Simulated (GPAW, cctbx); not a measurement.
# Convergence of structure factors with the k-point mesh: WO₂

WO₂, tetragonal, space group P4₂/mnm (No. 136); a = 5.007 Å and c = 2.689 Å. Three structure factors of the conventional cell, by PBE in GPAW, with meshes from 2 × 2 × 3 to 4 × 4 × 7 at a cutoff of 550 eV. The geometry is the one relaxed with PBE.

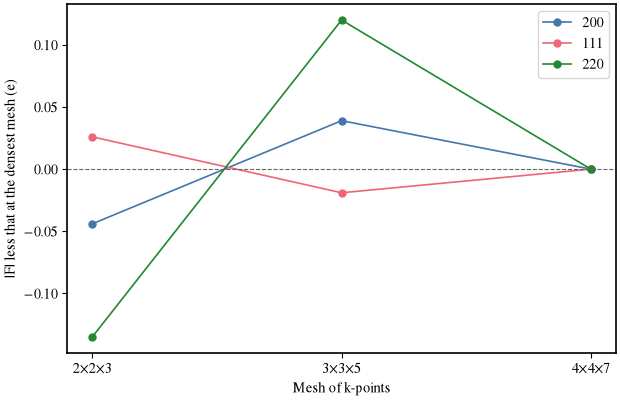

At 2 × 2 × 3 the worst of the three is off by 0.135 e from the last run. At 3 × 3 × 5, the last step before it, the difference is 0.120 e at most. Bonding changes these structure factors by 0.98, 0.84 and 0.66 e.

Unless a measurement is named, the values are calculated.

Run times and hardware (WO2), on shared hosts:

| program | run | level | atoms | k-mesh | cutoff | hardware | runs | wall time |
| --- | --- | --- | --- | --- | --- | --- | --- | --- |
| GPAW | SCF and density | PBE | 6 | 7×4×4 | 550 eV | 4 MPI ranks of AMD EPYC 7B13 (Zen 3) | 1 | 22 s |
| cctbx | structure factors | – | – | – | – | 1 thread of AMD EPYC 7B13 (Zen 3) | 2 | 0.3 to 0.34 s each |
| GPAW | SCF and density | PBE | 6 | 3×2×2 | 550 eV | 4 MPI ranks of AMD EPYC 7B13 (Zen 3) | 1 | 8.9 s |
| GPAW | SCF and density | PBE | 6 | 5×3×3 | 550 eV | 4 MPI ranks of AMD EPYC 7B13 (Zen 3) | 1 | 10 s |

Each time is that of one step. Some steps read the files of earlier runs, which need not all be listed here.
